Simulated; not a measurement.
# Run report: Cr, single-point calculation

Cr (slab, 7 atoms in the cell), computed with DFT, PBE, plane waves, PAW, spin-polarised.

The run did not end well. Figures and captions count atoms from 1; the log counts them from 0 in places.

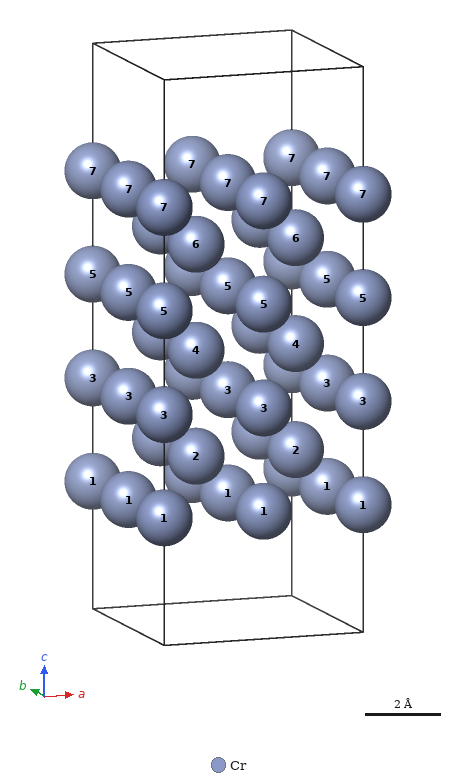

Fig. 1: The input geometry (spheres-only view of the 2 × 2 repeat of the cell, with the vacuum cut short, seen slightly off an axis; atoms are numbered from 1 in the order of the input).

## What the run reported

| quantity | value |
| --- | --- |
| outcome | not converged |
| hardware | 4 threads of AMD EPYC (Zen 5), 176 GiB of memory available, shared host |
| wall time | 13 s (CPU time 52 s) |
| peak memory | 1.5 GiB |

The input was spoiled on purpose: too few SCF iterations. The cap is below what the field needs. The run did not converge: “did not converge after 5 iterations: dr2 = 2.27e-1 (threshold 1.00e-7), under the density mixer `msr1`, which `scf.mixing.algorithm: auto` chose by the deck's other keys (type `scf.mixing.algorithm: msr1` to keep it) …” Its last values are not results. The program warns: the structure was made exactly symmetric.

## Input file
```yaml
crystal:
  lattice:
    - [2.8486260742, 0.0, 0.0]
    - [0.0, 2.8486260742, 0.0]
    - [0.0, 0.0, 24.5459]
  atoms:
    - { symbol: Cr, position: [0.0, 0.0, 0.3265248939], spin: 2.0 }
    - { symbol: Cr, position: [0.5, 0.5, 0.3815847448], spin: 2.0 }
    - { symbol: Cr, position: [0.0, 0.0, 0.4419794185], spin: 2.0 }
    - { symbol: Cr, position: [0.5, 0.5, 0.4999999173], spin: 2.0 }
    - { symbol: Cr, position: [0.0, 0.0, 0.5580204973], spin: 2.0 }
    - { symbol: Cr, position: [0.5, 0.5, 0.6184153202], spin: 2.0 }
    - { symbol: Cr, position: [0.0, 0.0, 0.6734752079], spin: 2.0 }
  periodic: [true, true, false]
magnetization:
  spin_polarized: true
kpoints:
  mp_grid: { grid: [14, 14, 1] }
scf:
  occupations: { method: fermi_dirac, width: 0.1 }
  max_iter: 5
hamiltonian:
  xc: pbe
  pseudopotentials: { kind: paw }
output:
  forces: true
  stress: true
  eigenvalues: true
```

Launched with:
```bash
dft run input.yaml --threads 4 --pin off --max-ram 12288MiB --backend cpu --events-out ev --progress --plain --runs-dir out
```

## Log
```
Warning: crystal.periodic: the lattice vector that does not repeat stood 0.000° off the slab's normal, 24.546 Å along it as the deck builds it. The run solves the slab on a vector along the normal, 40.832 Å long, with every atom where it was (on the deck's vector they left 16.03 Å outside them, and the widest stretch free of ions among them is 1.48 Å). A fractional position that the run reports is one of the run's cell, which starts as this one, and not of the deck's: it goes into a deck with that cell's vectors. The slab on that cell runs as it stands in a deck that lists each atom with its symbol and moment, types crystal.periodic and leaves out crystal.checkpoint, crystal.saddle_side, crystal.structure_sha256, crystal.space_group, crystal.setting, crystal.reduce_to_primitive, crystal.supercell, crystal.defects and each atom's wyckoff. Where those keys changed the vectors of the plane, lay the indices of each lattice_plane and lattice_line anew on these rows. Along the normal they count this vector already. An outside_sphere can name other atoms there (type this run's as sites). In the order of the run's atom list the slab is: crystal.lattice: [[2.8486260742, 0.0, 0.0], [0.0, 2.8486260742, 0.0], [0.0, 0.0, 40.8324154248252]]; position: [0.0, 0.0, 0.19628638937453505]; position: [0.5, 0.5, 0.22938493571682742]; position: [0.0, 0.0, 0.26569044460601104]; position: [0.5, 0.5, 0.30056874770607844]; position: [0.0, 0.0, 0.33544709961851854]; position: [0.5, 0.5, 0.3717526981974313]; position: [0.0, 0.0, 0.40485126666158716];
Warning: the atoms were moved onto the symmetric positions of the space group found under crystal.symmetry.tolerance 1.0e-5 (fractional; no operation is sought that the atoms, as they stand in a round, miss by more than twice it, and no atom is moved by as much as it), and the run uses the moved positions. Before a round's move an operation carried an atom to 4.06e-6 Å from where it should land, the largest such distance. Atom 3 (counting from 0) moved farthest, by 2.03e-6 Å; the longest move in fractions of the cell, of whichever atom, is 5.0e-3 of the tolerance, in 1 round. To run the atoms as typed, lower crystal.symmetry.tolerance until the operations that they miss are no longer found, or set crystal.symmetry.detect: false (a key that needs symmetry detection or time reversal refuses this as the deck is read). The cell that the run holds for the slab and the positions used, fractions of it, in the order of the run's atom list, to be typed as slab_cell_height_set says: crystal.lattice: [[2.8486260742, 0.0, 0.0], [0.0, 2.8486260742, 0.0], [0.0, 0.0, 40.8324154248252]]; position: [0.0, 0.0, 0.1962863587680438]; position: [0.5, 0.5, 0.2293849161712679]; position: [0.0, 0.0, 0.2656904699053161]; position: [0.5, 0.5, 0.30056879741156983]; position: [0.0, 0.0, 0.3354471249178236]; position: [0.5, 0.5, 0.3717526786518718]; position: [0.0, 0.0, 0.40485123605509593];
crystal.periodic: the lattice vector that does not repeat stood 0.000° off the slab's normal, 24.546 Å along it as the deck builds it. The run solves the slab on a vector along the normal, 40.832 Å long, with every atom where it was (on the deck's vector they left 16.03 Å outside them, and the widest stretch free of ions among them is 1.48 Å). A fractional position that the run reports is one of the run's cell, which starts as this one, and not of the deck's: it goes into a deck with that cell's vectors. The slab on that cell runs as it stands in a deck that lists each atom with its symbol and moment, types crystal.periodic and leaves out crystal.checkpoint, crystal.saddle_side, crystal.structure_sha256, crystal.space_group, crystal.setting, crystal.reduce_to_primitive, crystal.supercell, crystal.defects and each atom's wyckoff. Where those keys changed the vectors of the plane, lay the indices of each lattice_plane and lattice_line anew on these rows. Along the normal they count this vector already. An outside_sphere can name other atoms there (type this run's as sites). In the order of the run's atom list the slab is: crystal.lattice: [[2.8486260742, 0.0, 0.0], [0.0, 2.8486260742, 0.0], [0.0, 0.0, 40.8324154248252]]; position: [0.0, 0.0, 0.19628638937453505]; position: [0.5, 0.5, 0.22938493571682742]; position: [0.0, 0.0, 0.26569044460601104]; position: [0.5, 0.5, 0.30056874770607844]; position: [0.0, 0.0, 0.33544709961851854]; position: [0.5, 0.5, 0.3717526981974313]; position: [0.0, 0.0, 0.40485126666158716];
Engine: dft, x86_64-unknown-linux-gnu
Pseudopotentials: kind: paw
Pseudopotential: Cr, paw, valence charge 14, recommended cutoff 420 eV (normal), Cr.paw
Functional definition: PBE
  parameter kappa = 0.804
  parameter beta = 0.06672455060314922
  exchange = pbe_x(kappa = kappa, mu = beta*pi^2/3)
  correlation = pbe_c(beta = beta)
Crystal: 7 atoms, lattice volume = 331.342 Å³
Basis set: ecut = 420 eV, 6493 PW (Γ), exchange–correlation on 40×40×576 points (8 copies of the dense FFT grid, shifted against one another)
Bands: 68, of which v1, the nominal top of the filled ones, is band 49 counted from 1 (48 counted from 0)
Symmetry: 16 space group operations
Space group: P4/mmm (ITA 123), of the structure as read, at distance tolerance 6.9e-5 Å
Magnetic group: BNS 123.339 (UNI 999), of the structure as read, at distance tolerance 6.9e-5 Å
k-points: 36 of 196
Non-local potential: Cr, projectors of the file, l = 0: 3, l = 1: 2, l = 2: 3, l = 3: 1
PAW form: soft (Blöchl's): semilocal exchange-correlation on the pseudo side does not see the compensation charge
PAW one-centre angular grid: Cr, 590 points (default); XC on 64 Gauss nodes
Initial density: superposition of atomic densities (neutral atoms: chi_scale 0, normalization atom)
Starting moments: Σ|m| = 14 μB on 7 of 7 sites
Initial wavefunctions: pseudopotential atomic-orbital guess
Functional: x = pbe(κ = 0.804, μ = 0.2195149727645171), c = pbe(β = 0.06672455060314922)
SCF iter   1: F=—  HF=-23658.893166 eV  |F-HF|=—  |Δ(HF+E_count)|=         —  Δρ=1.15e-1 (↑1.15e-1 ↓4.53e-2)  dr2=5.17e1  dr2_m=1.39e1  M=2.592 μB ∫|m|=2.875 μB  β_m=0.30  ethr=3.10e-3  ⟨swp⟩=16.4  Hψ=35229  notcnv=0
Mixer restart at iter 1: flushing history
preconditioner: auto → LDOS  [metal: Δε(μ)=0.010 eV  Ē_g=4.983 eV  σ=0.100 eV  W_gap=0.02  n_scr=40 (ndim 8)  ℏωp=13.2 eV  f_vac=0.695  D(μ)=6.38/eV (n_scr^D=24)]
spin=Collinear: LDOS preconditioning applied to the charge; magnetization (m = ρ↑ − ρ↓) channel mixes plain (no charge-response kernel on spin).
SCF iter   2: F=—  HF=-23643.129789 eV  |F-HF|=—  |Δ(HF+E_count)|=    1.58e1  Δρ=5.76e-2 (↑5.76e-2 ↓4.81e-2)  dr2=7.04e0  dr2_m=7.65e0  M=3.192 μB ∫|m|=4.941 μB  β_m=0.41  ethr=3.10e-3  ⟨swp⟩=3.6  Hψ=13489  notcnv=0  defer=20
SCF iter   3: F=—  HF=-23641.267831 eV  |F-HF|=—  |Δ(HF+E_count)|=    1.86e0  Δρ=3.24e-2 (↑3.22e-2 ↓3.24e-2)  dr2=2.53e-1  dr2_m=3.09e0  M=3.427 μB ∫|m|=7.244 μB  β_m=0.68  ethr=3.10e-3  ⟨swp⟩=11.0  Hψ=52365  notcnv=0
SCF iter   4: F=—  HF=-23641.289495 eV  |F-HF|=—  |Δ(HF+E_count)|=   2.17e-2  Δρ=1.62e-2 (↑1.59e-2 ↓1.62e-2)  dr2=3.85e-1  dr2_m=6.81e-1  M=3.675 μB ∫|m|=10.604 μB  β_m=0.84  ethr=2.58e-4  ⟨swp⟩=8.9  Hψ=41268  notcnv=0
SCF iter   5: F=—  HF=-23641.165057 eV  |F-HF|=—  |Δ(HF+E_count)|=   1.24e-1  Δρ=7.20e-3 (↑7.20e-3 ↓3.90e-3)  dr2=2.27e-1  dr2_m=4.88e-2  M=3.803 μB ∫|m|=11.670 μB  β_m=0.80  ethr=2.58e-4  ⟨swp⟩=9.2  Hψ=43170  notcnv=0
```

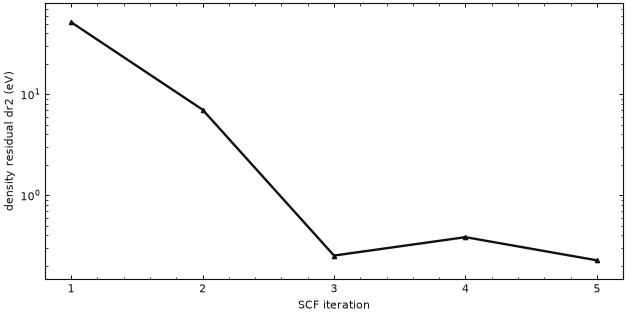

Fig. 2: Convergence of the self-consistent field: density residual dr2 against the SCF iteration. The residual is still falling at the last step (down to 0.25), so the run was stopped before it got there.

```
Error: did not converge after 5 iterations: dr2 = 2.27e-1 (threshold 1.00e-7), under the density mixer `msr1`, which `scf.mixing.algorithm: auto` chose by the deck's other keys (type `scf.mixing.algorithm: msr1` to keep it); raise `scf.max_iter`, which need not help a stalled SCF, or adjust the mixing (`scf.mixing`) or, under a smearing, its width (`scf.occupations.width`, in either direction: another width is another result); this SCF holds its density and magnetisation to the symmetry operations that it keeps, and cannot end on a state that breaks one of them: if the state sought breaks one, re-run with `crystal.symmetry.detect: false`, without `crystal.symmetry.time_reversal: true`, on a non-collinear deck whose state breaks time reversal, with `crystal.symmetry.time_reversal: false` beside it (there exact exchange or a DFT+U term alone can polarise the run; a magnetic state wants starting moments), where the deck allows it (that run may end on another state, and need not converge either); the iterations of this SCF solved its open shells (`scf.mixing.spin_hold`): under `scf.lower_state_search: off` none does, but the run then seeks no lower state either and can end higher; this run sums exchange and correlation on more points than the dense box has (`basis.xc_grid`), where a deck that converges on the dense box may not converge: try another level (where the key is left out runs that use forces, runs that use the stress, dielectric runs by a finite field, finite-displacement phonons, runs of phonons.displacement_patterns under a GGA or a meta-GGA, phonons by method: dfpt, dielectric runs by the response, runs on support functions, runs on PAW files under a meta-GGA or a hybrid on one, runs at kind: all_electron or under a hybrid on a GGA, runs under a text's formulas of a gradient, and runs on PAW files that evaluate rPW86 or Becke's exchange or LYP's correlation can take a finer level, which can go by the root key accuracy; a number is taken as typed), or, where it is served, `1`, the dense box, on which forces and the stress change with where the atoms sit on the grid; a lower level also moves a field's Born charges, by the response (dielectric, § Limitations, in the input reference) or by a finite field; under a meta-GGA, try another mixer (`scf.mixing.algorithm: anderson` or `broyden`); mind that the stability of the state on which such a run converges can go unchecked at the default of `scf.lower_state_search`; see `basis.xc_grid`, Limitations — the other mixer that `auto` picks from is left to try (`scf.mixing.algorithm: broyden`); it can need more iterations, either can converge an SCF that the other leaves open, and the two can end on different states; the input reference at `scf.mixing.algorithm` says more, and from which start to try it
```
